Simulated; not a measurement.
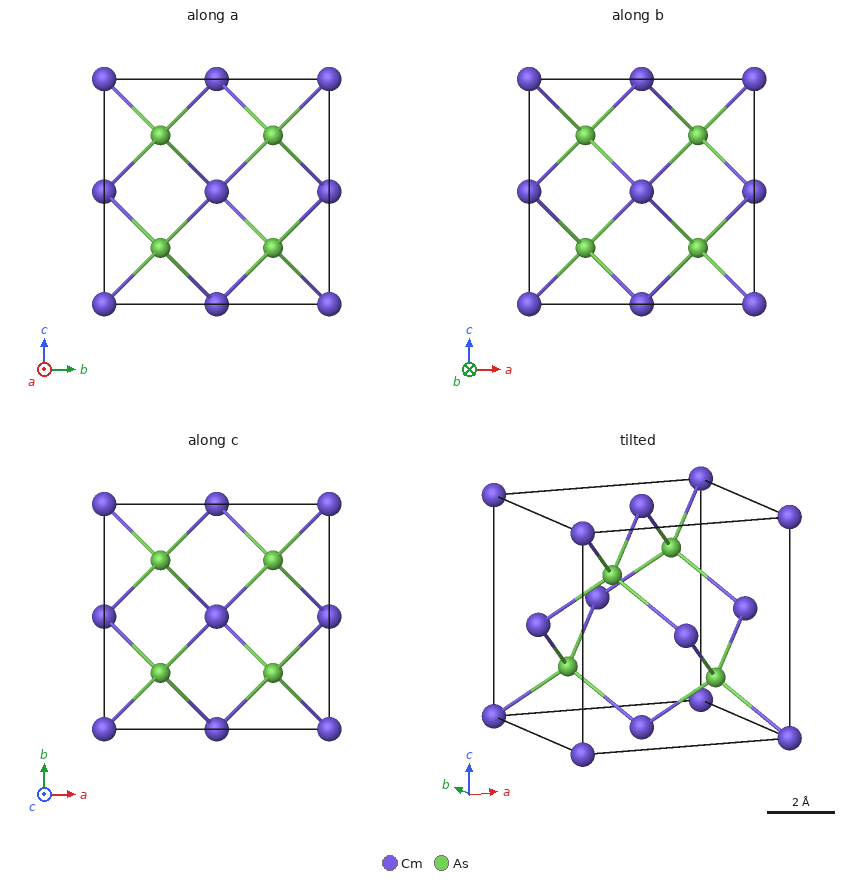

We look at a ball-and-stick model of the crystal along the a axis, along the b axis, along the c axis and slightly off an axis. Atoms at the boundary of the conventional unit cell (the box) are drawn once for each face, edge or corner they touch.

Lattice parameters: a = 6.753 Å, b = 6.753 Å, c = 6.753 Å, α = 90.00°, β = 90.00°, γ = 90.00°.

> From the views, write a table of Wyckoff sites.

Space group F-43m (No. 216).
```tsv
atom	site	x	y	z
Cm	4a	0.0000	0.0000	0.0000
As	4d	0.2500	0.2500	0.7500
```

Provenance: a structure type filled with these elements by a generator (whether the compound takes this form wasn't checked). Earlier steps of the study may have refined or changed the cell and positions. The program was used for an electronic-structure calculation on it.

Time and hardware: the PBE+U single point behind this (2 atoms in its input) needed 5.1 s of wall time on 4 threads (processor not recorded). The program was a development build.
